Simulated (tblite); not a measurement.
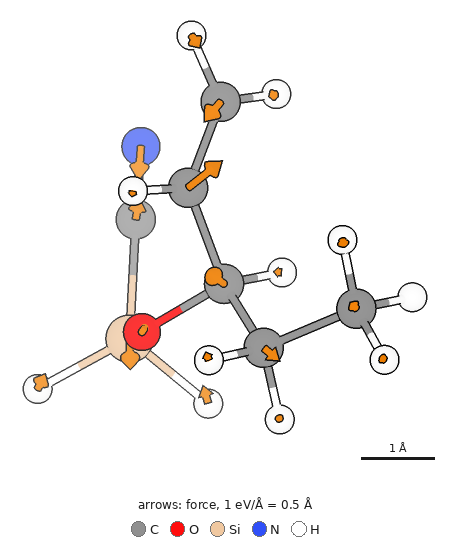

Starting geometry of C6H11NOSi with the computed forces as orange arrows. A ball-and-stick model, seen from a free direction.

These are results of tblite, GFN2-xTB geometry optimisation, gas phase, not measurements. 

### What follows when this structure is relaxed?

It isn't relaxed: the largest force vector, on the O atom, is 2.00 eV/Å. The final displacements have little in common with the starting forces (cosine between the two patterns 0.14). The N atom moves most after the best rigid fit: 2.53 Å. By element the largest moves are N 2.53 Å, H 1.70 Å, C 1.46 Å, O 0.88 Å, Si 0.30 Å. Near-neighbour distances that change, for instance: O–Si 1.676 → 1.610 Å, H–Si 1.496 → 1.465 Å, H–Si 1.478 → 1.453 Å, C–C 1.522 → 1.499 Å. Bond angles that change, for instance: C–O–Si 119.0° → 132.4°, H–Si–H 106.2° → 117.4°, O–Si–H 107.9° → 100.5°. Among other motions, groups turn about C–O by about 60°. Over 214 geometry steps the energy falls by 7.08 kcal/mol. Cost: 3 s on 1 thread of Arm Neoverse N1 (shared host).
